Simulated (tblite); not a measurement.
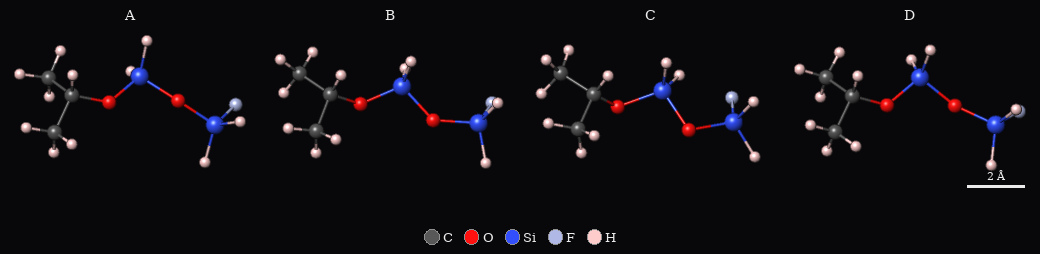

4 geometries from one relaxation of C₃H₁₁FO₂Si₂, in shuffled order. The picture is a ball-and-stick view, seen from a free direction.

All numbers below come from GFN2-xTB geometry optimisation, gas phase in tblite. 

Order the frames from highest to lowest energy.

C, B, D, A. They are steps 0, 22, 59, 138, at +1.677 eV, +0.172 eV, +0.022 eV relative to the last. The largest moves after the best rigid fit, 1.13 Å, are those of O and H atoms. Largest moves by element: O 1.13 Å, H 1.12 Å, F 0.89 Å, Si 0.51 Å, C 0.39 Å. Among the contacts that change: Si–Si 2.754 → 3.180 Å, O–Si 1.736 → 1.616 Å, O–Si 1.703 → 1.598 Å, F–Si 1.683 → 1.607 Å. Bond angles that change, for instance: Si–O–Si 106.4° → 163.3°, C–O–Si 111.9° → 131.5°, H–Si–H 107.7° → 118.7°. Among other motions, groups turn about O–Si by about 75°, C–O by about 70°, O–Si by about 60°. Over 138 geometry steps the energy falls by 1.677 eV. Cost: 1.2 s on 1 thread of Arm Neoverse V1, on a shared host.
